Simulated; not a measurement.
# Abstraction of F: CHBr2F + C4H9 → CHBr2 + C4H9F

Species: CHBr2F (dibromofluoromethane) `FC(Br)Br`, singlet; C4H9 (2-butyl radical) `C[CH]CC`, doublet; CHBr2 `Br[CH]Br`, doublet; C4H9F (2-fluorobutane) `CCC(C)F`, singlet. A radical takes F: the energy is the difference in strength between two C–F bonds in different surroundings.

Shapes, held fixed at every level: PBE0-D4/def2-TZVP. Flexible molecules stand in one conformer, not always the lowest. Programs: an electronic-structure code. The zero-point and thermal change to 298 K, harmonic and unscaled (PBE0-D4/def2-TZVP), is +3.7 kJ/mol.

```json
{"level": "HF/def2-SVP", "kind": "Hartree–Fock", "ΔH(298 K) (kJ/mol)": "-40.1", "less CCSD(T)/def2-TZVPP": "-3.4", "core time (sum over the molecules)": "–"}
{"level": "PBE-D4/def2-TZVPP", "kind": "GGA", "ΔH(298 K) (kJ/mol)": "-26.2", "less CCSD(T)/def2-TZVPP": "+10.5", "core time (sum over the molecules)": "42 s"}
{"level": "B3LYP-D4/def2-TZVPP", "kind": "global hybrid", "ΔH(298 K) (kJ/mol)": "-30.1", "less CCSD(T)/def2-TZVPP": "+6.6", "core time (sum over the molecules)": "73 s"}
{"level": "BHLYP-D4/def2-TZVPP", "kind": "global hybrid", "ΔH(298 K) (kJ/mol)": "-34.3", "less CCSD(T)/def2-TZVPP": "+2.4", "core time (sum over the molecules)": "59 s"}
{"level": "PBE0-D4/def2-TZVPP", "kind": "global hybrid", "ΔH(298 K) (kJ/mol)": "-29.4", "less CCSD(T)/def2-TZVPP": "+7.3", "core time (sum over the molecules)": "51 s"}
{"level": "wB97M-V/def2-TZVPP", "kind": "range-separated hybrid", "ΔH(298 K) (kJ/mol)": "-31.8", "less CCSD(T)/def2-TZVPP": "+4.9", "core time (sum over the molecules)": "3.2 min"}
{"level": "wB97X-V/def2-TZVPP", "kind": "range-separated hybrid", "ΔH(298 K) (kJ/mol)": "-35.7", "less CCSD(T)/def2-TZVPP": "+1.0", "core time (sum over the molecules)": "2.1 min"}
{"level": "CCSD(T)/def2-TZVPP", "kind": "coupled cluster or CI", "ΔH(298 K) (kJ/mol)": "-36.7", "less CCSD(T)/def2-TZVPP": "0.0", "core time (sum over the molecules)": "2.1 h"}
```

The highest level, CCSD(T)/def2-TZVPP, gives ΔH(298 K) = -36.7 kJ/mol; the levels span -40.1 to -26.2. The column of differences is taken from that level and isn't an error. No measured value is set beside it here. Open shells run unrestricted unless RO is named. Relativity is left out for Br unless named. Correlated rows may include outer-core shells of Br, which these sets cover unevenly. Core time is wall time times threads, on shared x86 and Arm servers, and rough.

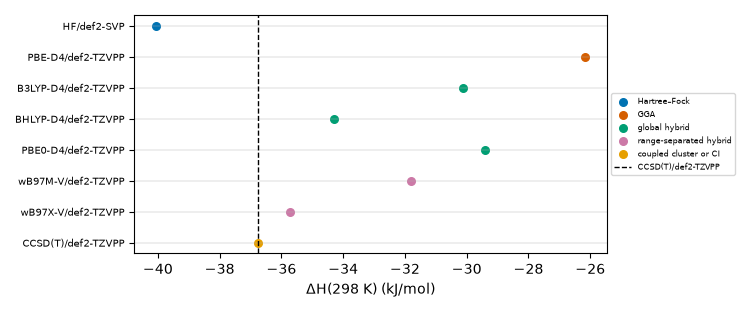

The values of the table, level by level.

Timing: 36 timed runs behind this (inputs of 4 to 14 atoms) took 1.5 s to 24 min of wall time each (median 7.5 s), on 2 to 4 threads of Arm Neoverse V1 (where recorded). For example: PBE-D4/def2-TZVPP single point (4 runs), 1.5 to 4 s each; BHLYP-D4/def2-TZVPP single point (4 runs), 2.1 to 7 s each; B3LYP-D4/def2-TZVPP single point (4 runs), 2.7 to 7 s each; wB97X-V/def2-TZVPP single point (4 runs), 4.9 to 15 s each; wB97M-V/def2-TZVPP single point (4 runs), 8 to 23 s each; CCSD(T)/def2-TZVPP single point (4 runs), 59 s to 24 min each. Launch command of the longest: `dft run in.yaml --threads 4 --pin off --events-out ev --progress --plain --max-ram 10444MiB`. This isn't a like-for-like benchmark. Some hosts were shared with other jobs. The program was a development build.
